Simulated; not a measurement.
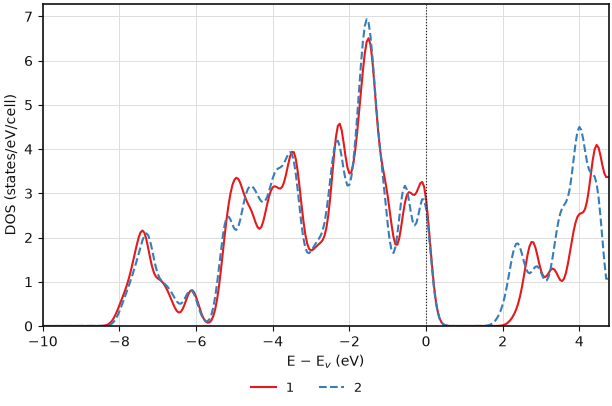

Densities of states of two runs on ZrSiO₃, space group Pm-3m (No. 221), 5 atoms in the cell, each from its own valence-band top, built from the levels of each run's k mesh with Gaussians 0.4 eV wide, which blur the band edges.

Input of the base run:

```
crystal:
  lattice:
    - [3.804336, 0.0, 0.0]
    - [0.0, 3.804336, 0.0]
    - [0.0, 0.0, 3.804336]
  atoms:
    - { symbol: Zr, position: [0.0, 0.0, 0.0] }
    - { symbol: Si, position: [0.5, 0.5, 0.5] }
    - { symbol: O, position: [0.5, 0.0, 0.0] }
    - { symbol: O, position: [0.0, 0.5, 0.0] }
    - { symbol: O, position: [0.0, 0.0, 0.5] }
  symmetry: { tolerance: 0.0003 }
kpoints:
  mp_grid: { grid: [5, 5, 5], shift: [0, 0, 0] }
magnetization:
  spin_polarized: false
scf:
  occupations: { method: fermi_dirac }
hamiltonian:
  pseudopotentials: { kind: paw }
  xc: r2scan
basis:
  ecutwfc: 500
output:
  forces: true
  stress: true
  eigenvalues: true
  write_density: true
  write_potential: true
  elf: true
  volumetric_format: npy
```

Command:
```bash
dft run input.yaml --threads 1 --pin off --max-ram 2560MiB --backend cpu --events-out ev --progress --plain --runs-dir out
```

The second run changes hamiltonian.xc from r2scan to lda and hamiltonian.dispersion from the default to d4.

**Which curve is the changed run?**

Curve 2. The base run has a gap of 2.39 eV on its mesh; the changed run has a gap of 2.02 eV on its mesh.

On the base run: The structure was built from a prototype or by substitution, so it need not be a known phase.

Of two timed runs behind this (inputs of 5 atoms), the shorter took 1.3 s of wall time and the longer 2.6 s, on one thread of Intel Xeon Platinum 8375C (Ice Lake). The hosts were shared with other jobs. The program was a development build.
